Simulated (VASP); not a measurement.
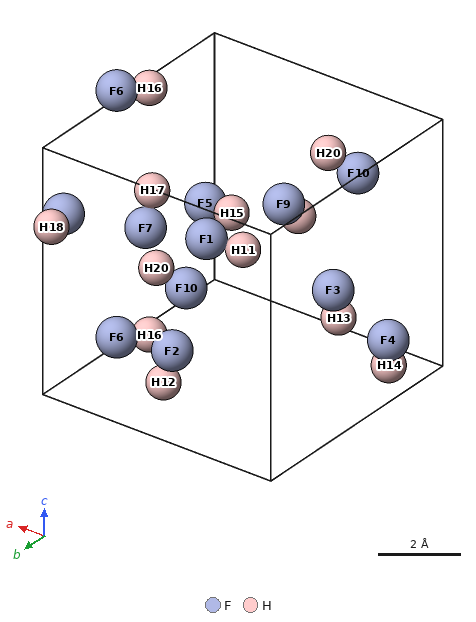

Fig. 1: The starting structure (spheres-only view of the cell of the calculation, seen at an oblique angle; atoms are numbered from 1 in the order of the input).

**Run report: HF, geometry relaxation (part 1 of 8)**

The run: geometry relaxation of HF (disordered cell, 20 atoms in the cell). Method and program: Kohn-Sham DFT of a periodic cell, LDA, VASP PAW LDA potentials, recommended, no spin polarisation (VASP 6.6.1).

The run did not end well. It belongs to a series of runs on one base structure; here: start relaxed.

### INCAR
```
SYSTEM = HF
PREC = Accurate
ENCUT = 520
EDIFF = 1E-7
ISMEAR = -1
SIGMA = 0.05
LREAL = .FALSE.
LASPH = .TRUE.
NELM = 100
ALGO = Normal
ISIF = 2
LWAVE = .FALSE.
LCHARG = .FALSE.
GGA = CA
IBRION = 2
NSW = 35
EDIFFG = -0.3
```

### KPOINTS
```
regular mesh
0
G
  1 1 1
  0 0 0
```

### POSCAR
```
HF
1.0
    6.9795320000      0.0000000000      0.0000000000
    0.0000000000      6.9795320000      0.0000000000
    0.0000000000      0.0000000000      6.9795320000
F H
10 10
Direct
    0.7062384000      0.4365741000      0.4718972000
    0.5422225000      0.8536115000      0.2706488000
    0.0374301000      0.5871220000      0.5683891000
    0.1313087000      0.1418708000      0.1253585000
    0.9444679000      0.1267932000      0.3885076000
    0.9848088000      0.5889701000      0.0459636000
    0.6859791000      0.8179514000      0.7017460000
    0.9860725000      0.8965691000      0.6884243000
    0.3950001000      0.3999901000      0.7050209000
    0.4064331000      0.9531607000      0.6180673000
    0.5945740000      0.3720908000      0.4361683000
    0.5680147000      0.8708122000      0.1404855000
    0.0409604000      0.5515158000      0.4394577000
    0.1559714000      0.1068301000     -0.0013990000
    0.8134895000      0.1482934000      0.4054180000
    0.9320084000      0.4689357000      0.0193658000
    0.6975757000      0.7643902000      0.8238128000
    0.9449351000      1.0221404000      0.7094755000
    0.4023877000      0.3062913000      0.6097868000
    0.4883164000      1.0182625000      0.7014967000
```

Run on 1 thread of Intel Xeon @ 2.50GHz (Skylake/Cascade Lake), 64 GiB of memory available, shared host.

Command:
```bash
cat potpaw_LDA.64/F/POTCAR potpaw_LDA.64/H/POTCAR > POTCAR
mpirun -np 1 vasp_gam > vasp.out
```

### OSZICAR
```
N       E                     dE             d eps       ncg     rms          rms(c)
DAV:   1     0.772374884438E+03    0.77237E+03   -0.45131E+04   110   0.142E+03
DAV:   2    -0.140475155578E+02   -0.78642E+03   -0.76488E+03   137   0.354E+02
DAV:   3    -0.897601320179E+02   -0.75713E+02   -0.75388E+02   116   0.119E+02
DAV:   4    -0.907714842763E+02   -0.10114E+01   -0.10097E+01   116   0.155E+01
DAV:   5    -0.907849413648E+02   -0.13457E-01   -0.13452E-01   124   0.169E+00    0.169E+01
DAV:   6    -0.830323165398E+02    0.77526E+01   -0.27487E+01   116   0.241E+01    0.725E+00
DAV:   7    -0.824150607573E+02    0.61726E+00   -0.67303E-01   108   0.467E+00    0.425E+00
DAV:   8    -0.820344179188E+02    0.38064E+00   -0.26692E-01   116   0.371E+00    0.452E-01
DAV:   9    -0.820390257203E+02   -0.46078E-02   -0.39936E-02   116   0.110E+00    0.389E-01
DAV:  10    -0.820509334170E+02   -0.11908E-01   -0.17552E-02   124   0.668E-01    0.171E-01
DAV:  11    -0.820520855173E+02   -0.11521E-02   -0.18898E-03   124   0.321E-01    0.101E-01
DAV:  12    -0.820533127509E+02   -0.12272E-02   -0.12930E-03   116   0.248E-01    0.480E-02
DAV:  13    -0.820537665780E+02   -0.45383E-03   -0.17008E-04   116   0.954E-02    0.210E-02
DAV:  14    -0.820539907649E+02   -0.22419E-03   -0.99021E-05   116   0.494E-02    0.113E-02
DAV:  15    -0.820540029287E+02   -0.12164E-04   -0.11221E-05   116   0.262E-02    0.556E-03
DAV:  16    -0.820540109819E+02   -0.80532E-05   -0.53309E-06   116   0.122E-02    0.476E-03
DAV:  17    -0.820540113623E+02   -0.38039E-06   -0.16405E-06   116   0.116E-02    0.104E-03
DAV:  18    -0.820540116242E+02   -0.26189E-06   -0.54951E-07   116   0.420E-03    0.107E-03
DAV:  19    -0.820540116556E+02   -0.31443E-07   -0.43774E-08    68   0.178E-03
   1 F= -.82054012E+02 E0= -.82054012E+02  d E =-.820540E+02
       N       E                     dE             d eps       ncg     rms          rms(c)
DAV:   1    -0.819074968058E+02    0.14651E+00   -0.13954E+02   102   0.629E+01    0.268E+00
DAV:   2    -0.822281725790E+02   -0.32068E+00   -0.42464E+00   116   0.101E+01    0.143E+00
DAV:   3    -0.822054591882E+02    0.22713E-01   -0.46098E-02   116   0.140E+00    0.851E-01
DAV:   4    -0.821979549346E+02    0.75043E-02   -0.60365E-02   116   0.159E+00    0.314E-01
DAV:   5    -0.821967499198E+02    0.12050E-02   -0.11391E-02   116   0.624E-01    0.113E-01
DAV:   6    -0.821967090084E+02    0.40911E-04   -0.11699E-03   116   0.173E-01    0.501E-02
DAV:   7    -0.821966715749E+02    0.37433E-04   -0.10485E-04   116   0.710E-02    0.230E-02
DAV:   8    -0.821966655520E+02    0.60229E-05   -0.54055E-05   132   0.661E-02    0.135E-02
DAV:   9    -0.821966632779E+02    0.22741E-05   -0.23775E-05   116   0.350E-02    0.644E-03
DAV:  10    -0.821966637485E+02   -0.47055E-06   -0.45426E-06   108   0.118E-02    0.529E-03
DAV:  11    -0.821966635965E+02    0.15191E-06   -0.81878E-07   132   0.947E-03    0.324E-03
DAV:  12    -0.821966635269E+02    0.69661E-07   -0.13090E-06   116   0.705E-03    0.996E-04
DAV:  13    -0.821966635348E+02   -0.79417E-08   -0.81985E-08    68   0.185E-03
   2 F= -.82196664E+02 E0= -.82196664E+02  d E =-.142652E+00
       N       E                     dE             d eps       ncg     rms          rms(c)
DAV:   1    -0.822161092064E+02   -0.19446E-01   -0.15323E+01   102   0.206E+01    0.676E-01
DAV:   2    -0.822414341490E+02   -0.25325E-01   -0.30322E-01   116   0.282E+00    0.359E-01
DAV:   3    -0.822401731974E+02    0.12610E-02   -0.22251E-03   116   0.313E-01    0.225E-01
DAV:   4    -0.822395421496E+02    0.63105E-03   -0.18659E-03   116   0.334E-01    0.450E-02
DAV:   5    -0.822395732047E+02   -0.31055E-04   -0.51748E-04   116   0.120E-01    0.296E-02
DAV:   6    -0.822395651774E+02    0.80273E-05   -0.66246E-05   116   0.504E-02    0.137E-02
DAV:   7    -0.822395629408E+02    0.22367E-05   -0.52670E-06   132   0.214E-02    0.791E-03
DAV:   8    -0.822395621889E+02    0.75188E-06   -0.67595E-06   132   0.235E-02    0.401E-03
DAV:   9    -0.822395619881E+02    0.20083E-06   -0.18377E-06   108   0.941E-03    0.194E-03
DAV:  10    -0.822395620676E+02   -0.79543E-07   -0.98322E-07   116   0.575E-03
   3 F= -.82239562E+02 E0= -.82239562E+02  d E =-.185550E+00
       N       E                     dE             d eps       ncg     rms          rms(c)
DAV:   1    -0.823700692435E+02   -0.13051E+00   -0.21026E+01   102   0.235E+01    0.630E-01
DAV:   2    -0.824043896924E+02   -0.34320E-01   -0.36689E-01   108   0.293E+00    0.383E-01
DAV:   3    -0.824031606332E+02    0.12291E-02   -0.26022E-03   124   0.327E-01    0.259E-01
DAV:   4    -0.824023270108E+02    0.83362E-03   -0.32372E-03   108   0.424E-01    0.637E-02
DAV:   5    -0.824023271828E+02   -0.17201E-06   -0.87234E-04   116   0.171E-01    0.336E-02
DAV:   6    -0.824023226963E+02    0.44865E-05   -0.12931E-04   116   0.642E-02    0.198E-02
DAV:   7    -0.824023187932E+02    0.39031E-05   -0.16969E-05   116   0.318E-02    0.128E-02
DAV:   8    -0.824023172916E+02    0.15016E-05   -0.11642E-05   116   0.244E-02    0.579E-03
DAV:   9    -0.824023172061E+02    0.85512E-07   -0.39620E-06   116   0.141E-02    0.311E-03
DAV:  10    -0.824023175830E+02   -0.37690E-06   -0.15110E-06   116   0.809E-03    0.356E-03
DAV:  11    -0.824023174953E+02    0.87618E-07   -0.47669E-07   116   0.591E-03
   4 F= -.82402317E+02 E0= -.82402317E+02  d E =-.162755E+00
       N       E                     dE             d eps       ncg     rms          rms(c)
DAV:   1    -0.823825564777E+02    0.19761E-01   -0.18884E+02   102   0.699E+01    0.230E+00
DAV:   2    -0.828408096070E+02   -0.45825E+00   -0.50776E+00   116   0.102E+01    0.156E+00
DAV:   3    -0.828168237491E+02    0.23986E-01   -0.50533E-02   124   0.149E+00    0.998E-01
DAV:   4    -0.828059012372E+02    0.10923E-01   -0.74726E-02   116   0.176E+00    0.341E-01
DAV:   5    -0.828044656660E+02    0.14356E-02   -0.10754E-02   116   0.646E-01    0.122E-01
DAV:   6    -0.828043617640E+02    0.10390E-03   -0.17026E-03   116   0.241E-01    0.568E-02
DAV:   7    -0.828043295915E+02    0.32173E-04   -0.20749E-04   116   0.898E-02    0.298E-02
DAV:   8    -0.828043279776E+02    0.16139E-05   -0.10672E-04   124   0.834E-02    0.201E-02
DAV:   9    -0.828043243920E+02    0.35855E-05   -0.41453E-05   116   0.512E-02    0.840E-03
DAV:  10    -0.828043286995E+02   -0.43075E-05   -0.22517E-05   116   0.290E-02    0.119E-02
DAV:  11    -0.828043278953E+02    0.80430E-06   -0.87151E-06   116   0.239E-02    0.249E-03
DAV:  12    -0.828043282636E+02   -0.36833E-06   -0.19581E-06   116   0.752E-03    0.111E-03
DAV:  13    -0.828043283474E+02   -0.83834E-07   -0.13143E-07    76   0.231E-03
   5 F= -.82804328E+02 E0= -.82804328E+02  d E =-.564766E+00
       N       E                     dE             d eps       ncg     rms          rms(c)
DAV:   1    -0.801495067828E+02    0.26548E+01   -0.74860E+02   102   0.139E+02    0.647E+00
DAV:   2    -0.834719745715E+02   -0.33225E+01   -0.38693E+01   116   0.257E+01    0.477E+00
DAV:   3    -0.832069378042E+02    0.26504E+00   -0.60770E-01   116   0.500E+00    0.273E+00
DAV:   4    -0.831202986680E+02    0.86639E-01   -0.56840E-01   116   0.436E+00    0.805E-01
DAV:   5    -0.831113224326E+02    0.89762E-02   -0.35632E-02   116   0.125E+00    0.318E-01
DAV:   6    -0.831093634083E+02    0.19590E-02   -0.10470E-02   113   0.659E-01    0.120E-01
DAV:   7    -0.831092885350E+02    0.74873E-04   -0.20076E-03   108   0.287E-01    0.697E-02
DAV:   8    -0.831092851799E+02    0.33551E-05   -0.60396E-04   116   0.166E-01    0.450E-02
DAV:   9    -0.831092776490E+02    0.75310E-05   -0.18979E-04   116   0.110E-01    0.145E-02
DAV:  10    -0.831092932441E+02   -0.15595E-04   -0.48030E-05   116   0.422E-02    0.116E-02
DAV:  11    -0.831093015186E+02   -0.82745E-05   -0.88109E-06   116   0.197E-02    0.677E-03
DAV:  12    -0.831093045170E+02   -0.29984E-05   -0.41724E-06   116   0.148E-02    0.219E-03
DAV:  13    -0.831093051380E+02   -0.62102E-06   -0.13177E-06   116   0.799E-03    0.160E-03
DAV:  14    -0.831093053324E+02   -0.19441E-06   -0.20140E-07    84   0.329E-03    0.733E-04
DAV:  15    -0.831093054406E+02   -0.10816E-06   -0.13965E-07    84   0.225E-03    0.680E-04
DAV:  16    -0.831093054505E+02   -0.99008E-08   -0.23017E-08    76   0.132E-03
   6 F= -.83109305E+02 E0= -.83109305E+02  d E =-.869743E+00
       N       E                     dE             d eps       ncg     rms          rms(c)
DAV:   1    -0.833283106695E+02   -0.21901E+00   -0.43168E+01   102   0.349E+01    0.922E-01
DAV:   2    -0.834027675253E+02   -0.74457E-01   -0.79859E-01   116   0.455E+00    0.586E-01
DAV:   3    -0.833996415124E+02    0.31260E-02   -0.64345E-03   124   0.508E-01    0.388E-01
DAV:   4    -0.833975834235E+02    0.20581E-02   -0.65633E-03   116   0.574E-01    0.101E-01
DAV:   5    -0.833975433008E+02    0.40123E-04   -0.14962E-03   116   0.256E-01    0.378E-02
DAV:   6    -0.833975512172E+02   -0.79165E-05   -0.15292E-04   116   0.655E-02    0.253E-02
DAV:   7    -0.833975520076E+02   -0.79037E-06   -0.16724E-05   116   0.347E-02    0.119E-02
DAV:   8    -0.833975601561E+02   -0.81485E-05   -0.19678E-05   116   0.297E-02    0.862E-03
DAV:   9    -0.833975626453E+02   -0.24892E-05   -0.14662E-05   116   0.294E-02    0.723E-03
DAV:  10    -0.833975632238E+02   -0.57854E-06   -0.19031E-06   116   0.104E-02    0.412E-03
DAV:  11    -0.833975635363E+02   -0.31249E-06   -0.18452E-06   116   0.892E-03    0.502E-04
DAV:  12    -0.833975636378E+02   -0.10150E-06   -0.21516E-07   108   0.224E-03    0.577E-04
DAV:  13    -0.833975636763E+02   -0.38444E-07   -0.15564E-08    76   0.732E-04
   7 F= -.83397564E+02 E0= -.83397564E+02  d E =-.288258E+00
       N       E                     dE             d eps       ncg     rms          rms(c)
DAV:   1    -0.829388661285E+02    0.45870E+00   -0.38579E+02   102   0.104E+02    0.323E+00
DAV:   2    -0.840650092732E+02   -0.11261E+01   -0.12196E+01   116   0.161E+01    0.260E+00
DAV:   3    -0.839973103589E+02    0.67699E-01   -0.13535E-01   124   0.234E+00    0.169E+00
DAV:   4    -0.839623181639E+02    0.34992E-01   -0.21103E-01   108   0.285E+00    0.539E-01
DAV:   5    -0.839586939556E+02    0.36242E-02   -0.17769E-02   116   0.911E-01    0.249E-01
DAV:   6    -0.839579861476E+02    0.70781E-03   -0.83015E-03   116   0.588E-01    0.101E-01
DAV:   7    -0.839580729889E+02   -0.86841E-04   -0.11562E-03   108   0.187E-01    0.600E-02
DAV:   8    -0.839582233133E+02   -0.15032E-03   -0.77524E-04   116   0.193E-01    0.471E-02
DAV:   9    -0.839582516974E+02   -0.28384E-04   -0.16659E-04   124   0.995E-02    0.218E-02
DAV:  10    -0.839582757625E+02   -0.24065E-04   -0.11697E-04   116   0.687E-02    0.165E-02
DAV:  11    -0.839582849734E+02   -0.92109E-05   -0.20303E-05   116   0.308E-02    0.699E-03
DAV:  12    -0.839582882116E+02   -0.32382E-05   -0.47049E-06   116   0.133E-02    0.255E-03
DAV:  13    -0.839582888237E+02   -0.61210E-06   -0.12688E-06   116   0.649E-03    0.118E-03
DAV:  14    -0.839582890205E+02   -0.19678E-06   -0.12023E-07    76   0.248E-03    0.698E-04
DAV:  15    -0.839582891161E+02   -0.95558E-07   -0.74886E-08    76   0.166E-03
   8 F= -.83958289E+02 E0= -.83958289E+02  d E =-.848984E+00
       N       E                     dE             d eps       ncg     rms          rms(c)
DAV:   1    -0.772345144807E+02    0.67238E+01   -0.15049E+03   102   0.203E+02    0.930E+00
DAV:   2    -0.851342364354E+02   -0.78997E+01   -0.91331E+01   116   0.410E+01    0.782E+00
DAV:   3    -0.844286332704E+02    0.70560E+00   -0.17619E+00   116   0.779E+00    0.462E+00
DAV:   4    -0.841376343816E+02    0.29100E+00   -0.13867E+00   116   0.735E+00    0.127E+00
DAV:   5    -0.841238855216E+02    0.13749E-01   -0.12026E-01   116   0.193E+00    0.734E-01
DAV:   6    -0.841140085629E+02    0.98770E-02   -0.46179E-02   124   0.163E+00    0.344E-01
DAV:   7    -0.841138680352E+02    0.14053E-03   -0.18650E-02   116   0.698E-01    0.179E-01
DAV:   8    -0.841142973538E+02   -0.42932E-03   -0.46065E-03   116   0.454E-01    0.888E-02
DAV:   9    -0.841147199927E+02   -0.42264E-03   -0.87054E-04   116   0.207E-01    0.560E-02
DAV:  10    -0.841150158966E+02   -0.29590E-03   -0.64785E-04   116   0.183E-01    0.287E-02
DAV:  11    -0.841151041870E+02   -0.88290E-04   -0.16245E-04   116   0.664E-02    0.142E-02
DAV:  12    -0.841151371649E+02   -0.32978E-04   -0.17702E-05   116   0.247E-02    0.566E-03
DAV:  13    -0.841151399867E+02   -0.28218E-05   -0.35605E-06   116   0.104E-02    0.373E-03
DAV:  14    -0.841151416007E+02   -0.16140E-05   -0.14654E-06   116   0.773E-03    0.205E-03
DAV:  15    -0.841151420267E+02   -0.42600E-06   -0.58097E-07   116   0.445E-03    0.112E-03
DAV:  16    -0.841151420829E+02   -0.56140E-07   -0.72502E-08    76   0.182E-03
   9 F= -.84115142E+02 E0= -.84115142E+02  d E =-.100584E+01
       N       E                     dE             d eps       ncg     rms          rms(c)
DAV:   1    -0.835906400770E+02    0.52450E+00   -0.28246E+02   102   0.905E+01    0.269E+00
DAV:   2    -0.842708028162E+02   -0.68016E+00   -0.74087E+00   116   0.135E+01    0.194E+00
DAV:   3    -0.842317388352E+02    0.39064E-01   -0.83908E-02   124   0.173E+00    0.125E+00
DAV:   4    -0.842071388472E+02    0.24600E-01   -0.10093E-01   124   0.210E+00    0.339E-01
DAV:   5    -0.842064096840E+02    0.72916E-03   -0.18972E-02   116   0.803E-01    0.109E-01
DAV:   6    -0.842063184266E+02    0.91257E-04   -0.12499E-03   124   0.190E-01    0.742E-02
DAV:   7    -0.842062623661E+02    0.56060E-04   -0.21165E-04   116   0.106E-01    0.354E-02
DAV:   8    -0.842062913152E+02   -0.28949E-04   -0.11313E-04   124   0.821E-02    0.200E-02
DAV:   9    -0.842063214712E+02   -0.30156E-04   -0.89754E-05   116   0.662E-02    0.198E-02
DAV:  10    -0.842063278654E+02   -0.63942E-05   -0.17851E-05   116   0.306E-02    0.743E-03
DAV:  11    -0.842063305616E+02   -0.26962E-05   -0.10418E-05   116   0.204E-02    0.341E-03
DAV:  12    -0.842063309803E+02   -0.41872E-06   -0.12410E-06   116   0.846E-03    0.147E-03
DAV:  13    -0.842063312448E+02   -0.26450E-06   -0.36950E-07   116   0.375E-03    0.112E-03
DAV:  14    -0.842063313673E+02   -0.12245E-06   -0.99231E-08    76   0.183E-03    0.455E-04
DAV:  15    -0.842063313799E+02   -0.12576E-07   -0.46863E-08    76   0.142E-03
  10 F= -.84206331E+02 E0= -.84206331E+02  d E =-.109703E+01
       N       E                     dE             d eps       ncg     rms          rms(c)
DAV:   1    -0.844655959097E+02   -0.25926E+00   -0.51364E+01   102   0.402E+01    0.137E+00
DAV:   2    -0.845693411273E+02   -0.10375E+00   -0.12807E+00   124   0.603E+00    0.842E-01
DAV:   3    -0.845620425089E+02    0.72986E-02   -0.18937E-02   124   0.848E-01    0.513E-01
DAV:   4    -0.845580564296E+02    0.39861E-02   -0.77470E-03   124   0.608E-01    0.175E-01
DAV:   5    -0.845577971230E+02    0.25931E-03   -0.29481E-03   124   0.332E-01    0.597E-02
DAV:   6    -0.845578078160E+02   -0.10693E-04   -0.36863E-04   108   0.106E-01    0.326E-02
DAV:   7    -0.845578252711E+02   -0.17455E-04   -0.47260E-05   116   0.408E-02    0.157E-02
DAV:   8    -0.845578470876E+02   -0.21816E-04   -0.33624E-05   124   0.459E-02    0.974E-03
DAV:   9    -0.845578521274E+02   -0.50398E-05   -0.93509E-06   116   0.182E-02    0.662E-03
DAV:  10    -0.845578536625E+02   -0.15351E-05   -0.16480E-06   116   0.949E-03    0.239E-03
DAV:  11    -0.845578548365E+02   -0.11740E-05   -0.93925E-07   116   0.572E-03    0.104E-03
DAV:  12    -0.845578549719E+02   -0.13540E-06   -0.16116E-07    92   0.291E-03    0.784E-04
DAV:  13    -0.845578550140E+02   -0.42107E-07   -0.40657E-08    76   0.118E-03
  11 F= -.84557855E+02 E0= -.84557855E+02  d E =-.351524E+00
       N       E                     dE             d eps       ncg     rms          rms(c)
DAV:   1    -0.845652021660E+02   -0.73472E-02   -0.24778E+00   102   0.889E+00    0.288E-01
DAV:   2    -0.845697849660E+02   -0.45828E-02   -0.55936E-02   124   0.129E+00    0.171E-01
DAV:   3    -0.845694742281E+02    0.31074E-03   -0.77511E-04   124   0.173E-01    0.105E-01
DAV:   4    -0.845693042861E+02    0.16994E-03   -0.29998E-04   124   0.129E-01    0.359E-02
DAV:   5    -0.845692954859E+02    0.88001E-05   -0.13266E-04   124   0.677E-02    0.138E-02
DAV:   6    -0.845692951326E+02    0.35331E-06   -0.16293E-05   108   0.235E-02    0.729E-03
DAV:   7    -0.845692957629E+02   -0.63029E-06   -0.30162E-06   116   0.984E-03    0.366E-03
DAV:   8    -0.845692966600E+02   -0.89705E-06   -0.18437E-06   124   0.112E-02    0.224E-03
DAV:   9    -0.845692969053E+02   -0.24529E-06   -0.50575E-07   116   0.458E-03    0.123E-03
DAV:  10    -0.845692969971E+02   -0.91794E-07   -0.18369E-07    92   0.275E-03
  12 F= -.84569297E+02 E0= -.84569297E+02  d E =-.362966E+00
       N       E                     dE             d eps       ncg     rms          rms(c)
DAV:   1    -0.846505124934E+02   -0.81216E-01   -0.15159E+01   102   0.218E+01    0.642E-01
DAV:   2    -0.846771755313E+02   -0.26663E-01   -0.31175E-01   124   0.299E+00    0.398E-01
DAV:   3    -0.846755527624E+02    0.16228E-02   -0.35015E-03   124   0.371E-01    0.252E-01
DAV:   4    -0.846745931817E+02    0.95958E-03   -0.17404E-03   124   0.300E-01    0.737E-02
DAV:   5    -0.846745828060E+02    0.10376E-04   -0.69357E-04   124   0.156E-01    0.313E-02
DAV:   6    -0.846745867253E+02   -0.39193E-05   -0.10224E-04   116   0.616E-02    0.172E-02
DAV:   7    -0.846745906258E+02   -0.39005E-05   -0.15892E-05   116   0.286E-02    0.842E-03
```

The LDA relaxation behind this (20 atoms in its input) lasted 9.6 min of wall time on one MPI rank of Intel Xeon Platinum 8259CL (Skylake/Cascade Lake). The machine was shared with other jobs, which can slow a run.
